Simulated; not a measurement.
**What other settings do to the phonons of RbLiPdC2 (built on the sites of a database entry of Rb2PdC2)**

Aim: a phonon run on RbLiPdC2 (built on the sites of a database entry of Rb2PdC2) at the usual settings, then tests of other inputs against it.

Main program and level: unnamed code; DFT RPBE, scalar-relativistic, plane waves, PAW.

The structure was built from a prototype and need not be the compound's stable phase.

**1. The starting structure**

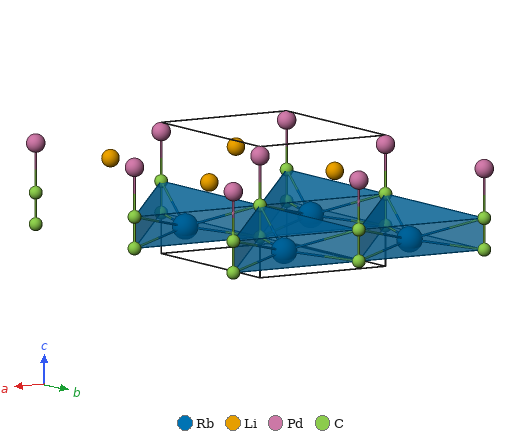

The cell as given, from a free direction (rubidium blue, lithium orange, palladium pink, carbon green). 2×2×1 cells are drawn. Some periodic images of atoms are drawn too.

Structure file:

```cif
data_structure
_symmetry_space_group_name_H-M 'P 1'
_symmetry_Int_Tables_number 1
_cell_length_a 5.1190
_cell_length_b 5.1190
_cell_length_c 5.2841
_cell_angle_alpha 90.000
_cell_angle_beta 90.000
_cell_angle_gamma 120.000
_cell_volume 119.92
loop_
_atom_site_label
_atom_site_type_symbol
_atom_site_fract_x
_atom_site_fract_y
_atom_site_fract_z
_atom_site_occupancy
Rb1 Rb 0.33333 0.66667 0.35908 1
Li2 Li 0.66667 0.33333 0.84745 1
Pd3 Pd 0.00000 0.00000 0.92971 1
C4 C 0.00000 0.00000 0.31158 1
C5 C 0.00000 0.00000 0.55217 1
```

**2. Modes at Γ**

The cell comes from relaxations at this level that are not shown. The zone centre comes first: it holds the modes that light can see, as far as symmetry allows. The response to a homogeneous field gives the Born charges and the dielectric tensor, and its change with displacement the Raman tensors.

Contents of input.yaml:

```yaml
crystal:
  lattice:
    - [5.1190258016, -3.0861e-06, 0.0]
    - [-2.5595102282, 4.4332079299, 0.0]
    - [0.0, 0.0, 5.2840897053]
  atoms:
    - { symbol: Rb, position: [0.3333333333, 0.6666666667, 0.3590777964] }
    - { symbol: Li, position: [0.6666666667, 0.3333333333, 0.8474530493] }
    - { symbol: Pd, position: [0.0, 0.0, -0.0702866388] }
    - { symbol: C, position: [0.0, 0.0, 0.311581815] }
    - { symbol: C, position: [0.0, 0.0, 0.5521739781] }
kpoints:
  mp_grid: { grid: [6, 6, 4] }
hamiltonian:
  xc: rpbe
scf:
  occupations: { method: fixed }
output:
  eigenvalues: true
phonons:
  method: dfpt
  dielectric: true
  rigid_motions: translations
  raman: true
```

The run is started by

```bash
$ dft run input.yaml --threads 8 --pin off --max-ram 14336MiB --backend cpu --events-out ev --progress --plain --runs-dir out
```

Numbers of over 12 decimals in the logs are rounded to 6 here.

Output:

```text
Engine: dft, x86_64-unknown-linux-gnu
Pseudopotentials: kind: paw
Pseudopotential: Rb, paw, valence charge 9, recommended cutoff 420 eV (normal), Rb.paw
Pseudopotential: Li, paw, valence charge 3, recommended cutoff 420 eV (normal), Li.paw
Pseudopotential: Pd, paw, valence charge 18, recommended cutoff 420 eV (normal), Pd.paw
Pseudopotential: C, paw, valence charge 4, recommended cutoff 420 eV (normal), C.paw
Functional definition: RPBE
  parameter kappa = 0.804
  parameter beta = 0.066725
  exchange = rpbe_x(kappa = kappa, mu = beta*pi^2/3)
  correlation = pbe_c(beta = beta)
Crystal: 5 atoms, lattice volume = 119.916 Å³
Basis set: ecut = 420 eV, 2375 PW (Γ), exchange–correlation on 72×72×72 points (8 copies of the dense FFT grid, shifted against one another)
Bands: 24, of which v1, the nominal top of the filled ones, is band 19 counted from 1 (18 counted from 0)
Symmetry: 6 space group operations
k-points: 47 of 144 (irreducible under 2 space group operations, time reversal used)
Non-local potential: Rb, projectors of the file, l = 0: 3, l = 1: 2, l = 2: 2
Non-local potential: Li, projectors of the file, l = 0: 3, l = 1: 2, l = 2: 1
Non-local potential: Pd, projectors of the file, l = 0: 2, l = 1: 2, l = 2: 2, l = 3: 1
Non-local potential: C, projectors of the file, l = 0: 2, l = 1: 2, l = 2: 1
PAW form: soft (Blöchl's): semilocal exchange-correlation on the pseudo side does not see the compensation charge
PAW frozen core: Rb, regenerated for the run's functional, and the local potential with it (the file was generated under x = pbe(κ = 0.804, μ = 0.219515), c = pbe(β = 0.066725))
PAW frozen core: Pd, regenerated for the run's functional, and the local potential with it (the file was generated under x = pbe(κ = 0.804, μ = 0.219515), c = pbe(β = 0.066725))
PAW frozen core: C, regenerated for the run's functional, and the local potential with it (the file was generated under x = pbe(κ = 0.804, μ = 0.219515), c = pbe(β = 0.066725))
PAW one-centre angular grid: Rb, 110 points (default); XC on 64 Gauss nodes
PAW one-centre angular grid: Li, 110 points (default); XC on 64 Gauss nodes
PAW one-centre angular grid: Pd, 590 points (default); XC on 64 Gauss nodes
PAW one-centre angular grid: C, 110 points (default); XC on 64 Gauss nodes
Initial density: superposition of atomic densities (neutral atoms: chi_scale 0, normalization atom), corrected by the library's trained network
Initial wavefunctions: pseudopotential atomic-orbital guess
Functional: x = rpbe, c = pbe(β = 0.066725)
SCF iter   1: F=—  HF=-10964.041232 eV  |F-HF|=—  |Δ(HF+E_count)|=         —  Δρ=4.98e-3  dr2=5.01e-2  ethr=1.77e-3  ⟨swp⟩=5.0  Hψ=4583  notcnv=0  defer=132
preconditioner: auto → Resta (q_TF=auto, 2.253 Å⁻¹)  ε∞=4.7  [insulator: Δε(μ)=1.053 eV  Ē_g=8.984 eV  n_scr=20 (ndim 8)  ℏωp=17.3 eV  f_vac=0.133  ε∞_Penn≈4.7]
SCF iter   2: F=—  HF=-10964.036163 eV  |F-HF|=—  |Δ(HF+E_count)|=   5.07e-3  Δρ=2.99e-3  dr2=1.20e-2  ethr=1.32e-4  ⟨swp⟩=2.0  Hψ=1827  notcnv=0  defer=140
SCF iter   3: F=—  HF=-10964.034989 eV  |F-HF|=—  |Δ(HF+E_count)|=   1.17e-3  Δρ=1.22e-3  dr2=3.21e-3  ethr=3.16e-5  ⟨swp⟩=2.0  Hψ=1598  notcnv=0  defer=140
SCF iter   4: F=—  HF=-10964.035112 eV  |F-HF|=—  |Δ(HF+E_count)|=   1.23e-4  Δρ=5.11e-4  dr2=8.47e-4  ethr=8.44e-6  ⟨swp⟩=2.0  Hψ=1253  notcnv=0  defer=140
SCF iter   5: F=—  HF=-10964.035223 eV  |F-HF|=—  |Δ(HF+E_count)|=   1.11e-4  Δρ=1.78e-4  dr2=9.06e-5  ethr=2.23e-6  ⟨swp⟩=2.0  Hψ=1581  notcnv=0  defer=140
SCF iter   6: F=—  HF=-10964.035292 eV  |F-HF|=—  |Δ(HF+E_count)|=   6.93e-5  Δρ=1.03e-4  dr2=2.07e-5  ethr=2.39e-7  ⟨swp⟩=2.0  Hψ=1756  notcnv=0  defer=138
SCF iter   7: F=—  HF=-10964.035317 eV  |F-HF|=—  |Δ(HF+E_count)|=   2.43e-5  Δρ=3.07e-5  dr2=1.76e-6  ethr=5.45e-8  ⟨swp⟩=2.0  Hψ=1717  notcnv=0  defer=112
SCF iter   8: F=—  HF=-10964.035324 eV  |F-HF|=—  |Δ(HF+E_count)|=   7.14e-6  Δρ=7.84e-6  dr2=1.10e-7  ethr=4.63e-9  ⟨swp⟩=2.0  Hψ=1665  notcnv=0  defer=47
SCF iter   9: F=—  HF=-10964.035324 eV  |F-HF|=—  |Δ(HF+E_count)|=   4.88e-7  Δρ=2.18e-6  dr2=9.54e-9  ethr=2.89e-10  ⟨swp⟩=2.0  Hψ=1693  notcnv=0  defer=67
SCF iter  10: F=—  HF=-10964.035324 eV  |F-HF|=—  |Δ(HF+E_count)|=   5.05e-8  Δρ=6.13e-7  dr2=7.29e-10  ethr=2.51e-11  ⟨swp⟩=2.0  Hψ=1762  notcnv=0  defer=84
[...]
SCF iter  12: F=-10964.035324 eV  HF=-10964.035324 eV  |F-HF|=1.82e-11  |Δ(HF+E_count)|=  3.49e-10  Δρ=1.95e-7  dr2=5.85e-11  ethr=1.00e-12  ⟨swp⟩=7.1  Hψ=5631  notcnv=0
SCF 1 converged in 12 iterations: F = -10964.035324 eV  dr2 = 5.85e-11
  greatest PAW one-centre occupation: 1.000 electrons in one spin orbital (limit 2), on the Li atom at site 1 (counted from 0), in its partial waves of l = 0
DFPT response loops at Γ: preconditioner auto → Resta (q_TF=auto, 2.253 Å⁻¹)  ε∞=8.0 (no band partly filled); β = 1.00, the filter's whole step (`scf.mixing.beta` (0.50) is not read by the response loops at its default; to damp them type it under 1.00, their step now; it binds the ground state too); Broyden in place of MSR1
── the response to a field inside a basis, on 14×14×12 k-points: an SCF that follows is theirs, and a resumed run solves both again ──
Bands: 20, of which v1, the nominal top of the filled ones, is band 19 counted from 1 (18 counted from 0)
k-points: 630
Initial density: handed on by an earlier stage of this run
Initial wavefunctions: pseudopotential atomic-orbital guess (no wavefunctions were taken with the density)
Eigensolver: Dense (630 Hₖ)
SCF iter   1: F=—  HF=-10964.042109 eV  |F-HF|=—  |Δ(HF+E_count)|=         —  Δρ=6.79e-4  dr2=6.21e-4  ethr=1.00e-1
preconditioner: auto → Resta (q_TF=auto, 2.253 Å⁻¹)  ε∞=6.9  [insulator: Δε(μ)=0.971 eV  Ē_g=7.093 eV  n_scr=20 (ndim 8)  ℏωp=17.3 eV  f_vac=0.148  ε∞_Penn≈6.9]
SCF iter   2: F=—  HF=-10964.042027 eV  |F-HF|=—  |Δ(HF+E_count)|=   8.24e-5  Δρ=3.71e-4  dr2=1.44e-4  ethr=1.63e-6
SCF iter   3: F=—  HF=-10964.042007 eV  |F-HF|=—  |Δ(HF+E_count)|=   1.94e-5  Δρ=1.66e-4  dr2=2.25e-5  ethr=3.78e-7
SCF iter   4: F=—  HF=-10964.042006 eV  |F-HF|=—  |Δ(HF+E_count)|=   8.60e-7  Δρ=3.65e-5  dr2=2.34e-6  ethr=5.93e-8
SCF iter   5: F=—  HF=-10964.042007 eV  |F-HF|=—  |Δ(HF+E_count)|=   3.00e-7  Δρ=9.68e-6  dr2=2.71e-7  ethr=6.17e-9
SCF iter   6: F=—  HF=-10964.042007 eV  |F-HF|=—  |Δ(HF+E_count)|=   2.11e-7  Δρ=8.10e-6  dr2=1.25e-7  ethr=7.14e-10
SCF iter   7: F=—  HF=-10964.042007 eV  |F-HF|=—  |Δ(HF+E_count)|=   1.50e-8  Δρ=2.20e-6  dr2=9.13e-9  ethr=3.28e-10
SCF iter   8: F=—  HF=-10964.042007 eV  |F-HF|=—  |Δ(HF+E_count)|=   1.89e-8  Δρ=5.82e-7  dr2=8.16e-10  ethr=2.40e-11
[...]
WARN: field response: ε∞ stands inside a basis, on 14×14×12 points; the force constants stand on the 6×6×4 k-mesh, whose period is 9.08 times the interband length at k = (0.0000, -0.5000, -0.5000), direct gap 0.933 eV, under 14: take them and everything formed from them as unconverged, and compare with a denser kpoints.mp_grid
SCF converged after 12 iterations
Free energy (F): -10964.035324 eV
Harris-Foulkes:  -10964.035324 eV  (|F-HF|=1.82e-11)
Internal energy: -10964.035324 eV  (E = F + TS)
E sigma→0 (E₀):  -10964.035324 eV
Fermi energy:    4.143290 eV
--- Per-component energies (eV) ---
  E_band       = -581.553691
  E_kinetic    = 901.616353
  E_local      = -4713.271762  (includes V_loc(G=0)·N_el)
  E_nonlocal   = 408.038192
  E_hartree    = 1845.418853
  E_xc         = -405.620605
  E_vxc        = -478.939911  (∫ρ·V_xc dr)
  E_paw        = -6603.361190  (= ΣΔE_a)
  E_vpaw       = -389.834076  (= ΣTr[D̂ρ^β])
  E_aug_tail   = 0.000198  (compensation charges beyond the density's cutoff)
  E_ewald      = -2396.650798
  E_core_change = -0.204565  (= ΣΔE_core)
  E_smearing   = -0.000000  (= −TS)
  E_closure    = 0.000000  (closes the sum)
  Σ components = -10964.035324   (vs F -10964.035324, Δ=0.00e0)
--- Band table (eV; the first three rows and the last of 47) ---
  k-point 0: bands = [... 15 lower, 2.1457, 2.2536, 2.7131, 2.7131, 8.2892, 9.1167, 9.4332, 9.4332, ... 1 higher]
  k-point 1: bands = [... 15 lower, 2.6826, 2.6826, 3.2380, 3.2380, 7.8104, 8.1159, 8.1159, 8.5787, ... 1 higher]
  k-point 2: bands = [... 15 lower, 2.6778, 2.6778, 4.0623, 4.0623, 7.0586, 7.0586, 7.4278, 8.1377, ... 1 higher]
  k-point 46: bands = [... 15 lower, 2.8052, 3.0529, 3.2321, 3.2864, 5.9034, 6.7588, 8.0329, 9.1777, ... 1 higher]
--- Phonons (Γ-DFPT): 10 representative perturbations + reference, on 47 of 144 k-points (Σ response iterations 37) ---
  k mesh reduced under 2 symmetry operations, with k and −k counted as one. Each operation leaves every solved perturbation unchanged. A smaller set is not considered because the run solves the response to a homogeneous field
  ASR residual: 3.705e-4 → 0.000e0 eV/Å²; symmetrization residual: 1.111e-4 eV/Å²
  ASR residual per site (eV/Å²): 9.15e-5 3.59e-5 3.70e-4 1.13e-4 4.72e-5
  Γ frequencies (cm⁻¹): 0.00 0.00 0.00 23.35 83.87 83.87 110.87 110.87 144.28 307.66 307.66 366.26 366.26 509.15 1818.02
  ε∞ (high-frequency dielectric tensor):
        4.009422     0.000000     0.000000
       -0.000000     4.009422     0.000000
        0.000000     0.000000    11.344875
  ε⁰ (static dielectric tensor: ions relaxed, cell fixed):
       24.687581     0.000000    -0.000000
        0.000000    24.687581     0.000000
       -0.000000     0.000000    81.888818
  ε⁰ − ε∞ (ionic part):
       20.678159     0.000000    -0.000000
        0.000000    20.678159     0.000000
       -0.000000     0.000000    70.543942
  softest optical mode at Γ: 23.35 cm⁻¹; the repairs (sum rule, projections) moved no ω² at Γ by more than (8.24 cm⁻¹)²
  Born effective charges Z* (e; rows j = field, columns β = displacement):
    site 0:
         1.23016    0.00000    0.00000
         0.00000    1.23016    0.00000
         0.00000    0.00000    1.12519
    site 1:
         1.39775    0.00000    0.00000
         0.00000    1.39775    0.00000
         0.00000    0.00000    1.03965
    site 2:
        -1.30630   -0.00000   -0.00000
        -0.00000   -1.30630   -0.00000
        -0.00000   -0.00000   -2.01373
    site 3:
        -0.65612    0.00000   -0.00000
         0.00000   -0.65612   -0.00000
        -0.00000    0.00000    0.51581
    site 4:
        -0.66549   -0.00000   -0.00000
        -0.00000   -0.66549   -0.00000
        -0.00000   -0.00000   -0.66692
  Z* charge neutrality: 3.788e-3 e pre-enforcement
  solved inside a basis spanned on kpoints, on 14×14×12 k-points transformed towards the longest dipole, which do not settle them: ε∞ is read to err by 2.0e-1, Z* by 1.2e-1 e (field_mesh: kpoints solves on kpoints); Z* is corrected for what the basis lacks
  Raman tensors (in the event stream and the table raman_tensors.tsv): an entry may err by 1.0e1 Å², one of the second-order susceptibility by 3.4e0 pm/V (basis, points and sum rule); their sum over the sites missed zero by 2.608e-3 Å² ahead of its enforcement
  optical modes at Γ without the LO–TO term, one row a degenerate level:
      ω (cm⁻¹)  modes    IR ((D/Å)²/amu)  static Raman (Å⁴/amu)  depolarisation
         23.35      1             2.0936               167.0349           0.407
         83.87      2            16.2194                36.5086           0.750
        110.87      2             0.0457                 1.4368           0.750
        144.28      1             2.6442               144.1399           0.578
        307.66      2             1.1994                 6.0906           0.750
        366.26      2             0.4371                 4.7671           0.750
        509.15      1             0.1125              1003.9556           0.318
       1818.02      1             1.3292            510144.0482           0.346
  optical modes at Γ + LO–TO along q̂ = [1.0000, 0.0000, 0.0000]:
      ω (cm⁻¹)  modes    IR ((D/Å)²/amu)  static Raman (Å⁴/amu)  depolarisation
         23.35      1             2.0936               167.0349           0.407
         83.87      1             8.1097                18.2543           0.750
        110.79      1             0.0007                 1.1617           0.750
        110.87      1             0.0228                 0.7184           0.750
        144.28      1             2.6442               144.1399           0.578
        202.69      1             7.0026                21.5216           0.750
        307.66      1             0.5997                 3.0453           0.750
        314.40      1             1.4416                 7.2095           0.750
        366.26      1             0.2186                 2.3835           0.750
        368.28      1             0.5059                 7.4462           0.750
        509.15      1             0.1125              1003.9556           0.318
       1818.02      1             1.3292            510144.0482           0.346
  optical modes at Γ + LO–TO along q̂ = [0.0000, 1.0000, 0.0000]:
      ω (cm⁻¹)  modes    IR ((D/Å)²/amu)  static Raman (Å⁴/amu)  depolarisation
         23.35      1             2.0936               167.0349           0.407
         83.87      1             8.1097                18.2543           0.750
        110.79      1             0.0007                 1.1617           0.750
        110.87      1             0.0228                 0.7184           0.750
        144.28      1             2.6442               144.1399           0.578
        202.69      1             7.0026                21.5216           0.750
        307.66      1             0.5997                 3.0453           0.750
        314.40      1             1.4416                 7.2095           0.750
        366.26      1             0.2186                 2.3835           0.750
        368.28      1             0.5059                 7.4462           0.750
        509.15      1             0.1125              1003.9556           0.318
       1818.02      1             1.3292            510144.0482           0.346
  optical modes at Γ + LO–TO along q̂ = [0.0000, 0.0000, 1.0000]:
      ω (cm⁻¹)  modes    IR ((D/Å)²/amu)  static Raman (Å⁴/amu)  depolarisation
         56.57      1             1.3308               228.3153           0.323
         83.87      2            16.2194                36.5086           0.750
        110.87      2             0.0457                 1.4368           0.750
        159.94      1             3.3939               420.6916           0.430
        307.66      2             1.1994                 6.0906           0.750
        366.26      2             0.4371                 4.7671           0.750
        509.33      1             0.1194               918.9458           0.323
       1818.60      1             1.3353            504713.0261           0.347
```

Wall time 9.6 min (8 threads of Intel Xeon Platinum 8488C (Sapphire Rapids), shared host); peak memory 6.4 GiB.

Reading the cycles: dr2 is the Hartree energy of the density residual (eV), the measure of convergence; HF is the Harris–Foulkes estimate of the energy, which meets the free energy F at convergence.

A gap read on the k-mesh alone can miss the band edges.

Numbers from this step:

- gap on the k-mesh: 0.9325 eV
- volume per atom: 23.98 Å³
- sum-rule residual before enforcement: 3.70e-4 eV/Å²
- miss of the charge sum rule: 0.003788 e
- estimated error of the dielectric tensor: 0.2001
- estimated error of the Born charges: 0.1201 e
- point group: 3m
- highest optical mode at the zone centre (no LO-TO term): 1818 cm⁻¹
- lowest optical zone-centre mode: 23.35 cm⁻¹
- mean high-frequency dielectric constant: 6.455
- largest Born charge (third of the trace): -1.542 e
- mean static dielectric constant: 43.75
- top of the zone-centre spectrum with the field: 1819 cm⁻¹

Without the LO-TO term. Patterns of degenerate modes are one choice out of their space. Modes at Γ, with each element's share of the kinetic energy:

```csv
mode,frequency (cm⁻¹),symmetry,Rb %,Li %,Pd %,C %
1,0.0,acoustic,38,3,48,11
2,0.0,acoustic,38,3,48,11
3,0.0,acoustic,38,3,48,11
4,23.4,A1,53,5,33,8
5,83.9,E,4,82,11,3
6,83.9,E,4,82,11,3
7,110.9,E,54,14,32,0
8,110.9,E,54,14,32,0
9,144.3,A1,8,91,0,0
10,307.7,E,3,1,8,88
11,307.7,E,3,1,8,88
12,366.3,E,1,0,1,98
13,366.3,E,1,0,1,98
14,509.1,A1,0,0,19,81
15,1818.0,A1,0,0,0,100
```

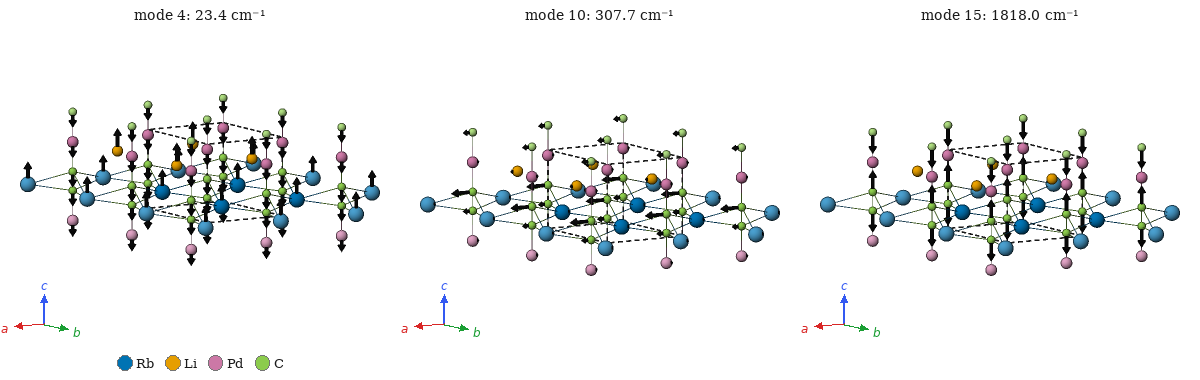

Displacement patterns of modes 4, 10 and 15 at Γ; arrows are exaggerated. 2×2×1 cells are drawn. Some periodic images of atoms are drawn too.

Before it was imposed, the acoustic sum rule was missed by 3.7e-4 eV/Å² and the charge sum rule by 0.0038 e. Small misses are needed for a sound result but don't prove that mesh and cutoff are converged. The lowest optical mode is real, 23.4 cm⁻¹.

The log warns of the k mesh: “the force constants stand on the 6×6×4 k-mesh, whose period is 9.08 times the interband length at k = (0.0000, -0.5000, -0.5000), direct gap 0.933 eV, under 14: take them and everything formed from them as unconverged”.

(Continued in part 2 of 3.)

[Logs are printed without paths, hosts, clocks, repeated set-up lines and the standing remarks that a program may print on its own settings, such as how far it seeks lower states.]

[Hosts, paths, dates, database ids (printed as entryN), source tags and the programs' standing remarks are cut or masked in the printed files.]
